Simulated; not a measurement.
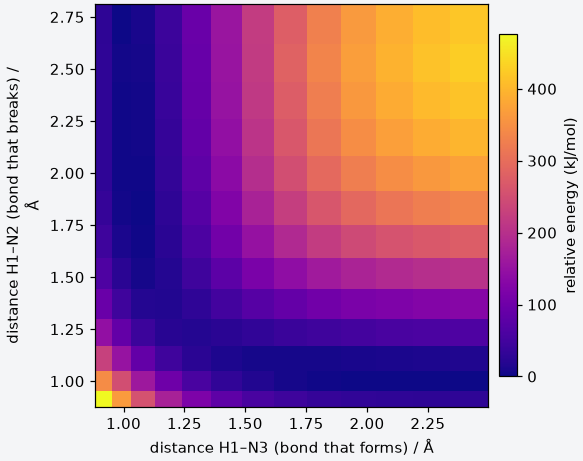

Energy landscape of the reacting system H₅N₂, spin multiplicity 2. First axis: distance H1–N3 (bond that forms). Second axis: distance H1–N2 (bond that breaks). Relaxed at each point: all other coordinates. The grid has 13 × 13 points. Points are written as (first, second). All energies are given in kJ/mol relative to the lowest grid point. Energies and slopes of some neighbouring points disagree (a jump in structure or state, or too coarse a mesh). In part of the range the unrestricted reference is strongly spin-contaminated. Computed with UKS r2SCAN-D4/def2-SVP.

Drawn: one coloured cell a grid point. 

> Where are the lowest and the highest points?

The lowest grid point is at (2.112 Å, 0.999 Å). Some other grid points that lie below all their computed neighbours, which need not make them true minima: (1.078 Å, 1.836 Å) (1.7 kJ/mol higher); (0.985 Å, 2.174 Å) (2.1 kJ/mol higher). The energy also falls towards the edge at (0.985 Å, 2.718 Å) (1.6 kJ/mol above the lowest), where a further well may lie outside the range. The highest grid point, (0.918 Å, 0.918 Å), lies 476 kJ/mol above the lowest.

Grid values (kJ/mol):

| second ↓, first → | 0.918 | 0.985 | 1.078 | 1.183 | 1.298 | 1.420 | 1.549 | 1.683 | 1.822 | 1.965 | 2.112 | 2.263 | 2.418 |
| --- | --- | --- | --- | --- | --- | --- | --- | --- | --- | --- | --- | --- | --- |
| 2.718 | 26 | 2 | 8 | 41 | 94 | 156 | 221 | 275 | 327 | 364 | 389 | 407 | 420 |
| 2.532 | 29 | 4 | 7 | 40 | 92 | 154 | 219 | 281 | 333 | 370 | 395 | 413 | 426 |
| 2.351 | 28 | 3 | 5 | 38 | 90 | 151 | 214 | 275 | 325 | 361 | 386 | 403 | 415 |
| 2.174 | 28 | 2 | 4 | 35 | 86 | 145 | 207 | 265 | 313 | 347 | 371 | 388 | 399 |
| 2.002 | 29 | 2 | 2 | 32 | 80 | 137 | 196 | 249 | 293 | 324 | 347 | 362 | 373 |
| 1.836 | 34 | 5 | 2 | 27 | 72 | 124 | 177 | 224 | 262 | 290 | 310 | 324 | 333 |
| 1.675 | 43 | 11 | 3 | 22 | 60 | 105 | 150 | 189 | 219 | 242 | 257 | 267 | 274 |
| 1.521 | 62 | 23 | 7 | 18 | 45 | 80 | 113 | 142 | 164 | 180 | 191 | 198 | 203 |
| 1.374 | 93 | 46 | 18 | 15 | 29 | 50 | 71 | 89 | 103 | 113 | 121 | 125 | 129 |
| 1.236 | 146 | 86 | 41 | 21 | 18 | 23 | 31 | 39 | 46 | 52 | 56 | 59 | 61 |
| 1.110 | 227 | 151 | 86 | 45 | 23 | 12 | 7 | 6 | 7 | 9 | 10 | 12 | 13 |
| 0.999 | 345 | 250 | 161 | 99 | 57 | 31 | 16 | 7 | 2 | 0 | 0 | 0 | 1 |
| 0.918 | 476 | 364 | 256 | 175 | 119 | 81 | 57 | 43 | 34 | 30 | 28 | 28 | 28 |

The whole map (169 points run) took 16 min on 1 thread of AMD EPYC 9R45 96-Core Processor (Zen 5), with other jobs on the host.
